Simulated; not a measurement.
# AlO2: the cost of one run

Program: an electronic-structure code. Level of theory: DFT PBE, scalar-relativistic, plane waves, PAW. These are calculated values, not measurements.

2 further runs of the same task are left out: 2 set aside as unsound or not needed.

## (1) The system as given

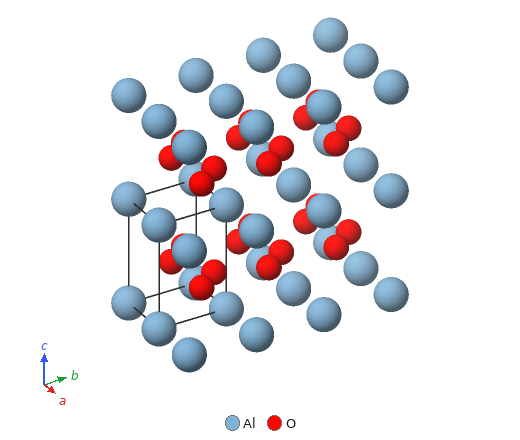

Start, viewed slightly off an axis; aluminium light blue, oxygen red. 2×3×2 cells are drawn. Atoms on the faces are drawn again on the opposite ones.

Structure file:

```
CELL_PARAMETERS angstrom
3.03713 0.00000 0.00000
-1.51857 2.63023 0.00000
0.00000 0.00000 3.27930
ATOMIC_POSITIONS crystal
Al 0.00000 0.00000 0.00000
O 0.33333 0.66667 0.50000
O 0.66667 0.33333 0.50000
```

(A quick probe on a coarse mesh, which set the mesh and smearing, is not shown.)

## (3) Coarse relaxation

Input file input.yaml:

```yaml
crystal:
  lattice:
    - [3.0371331173, 0.0, 0.0]
    - [-1.5185665587, 2.6302344343, 0.0]
    - [0.0, 0.0, 3.2792965553]
  atoms:
    - { symbol: Al, position: [0.0, 0.0, 0.0] }
    - { symbol: O, position: [0.3333333333, 0.6666666667, 0.5] }
    - { symbol: O, position: [0.6666666667, 0.3333333333, 0.5] }
basis:
  ecutwfc: 420
kpoints:
  mp_grid: { grid: [6, 6, 6] }
hamiltonian:
  xc: pbe
scf:
  occupations: { method: gaussian, width: 0.1 }
  lower_state_search: "off"
output:
  forces: true
  stress: true
  eigenvalues: true
relax:
  adjacent_minimum: "off"
  f_tol: 0.04
  max_steps: 70
  cell: { stress_tol: 0.4 }
```

Launch:

```
dft run input.yaml --threads 1 --pin off --max-ram 2560MiB --backend cpu --events-out ev --progress --plain --runs-dir out
```

Q: Estimate wall time and peak memory on 1 thread of Intel Xeon 6975P-C (Granite Rapids), shared host.

About 4.9 s, with a peak of 0.33 GiB.
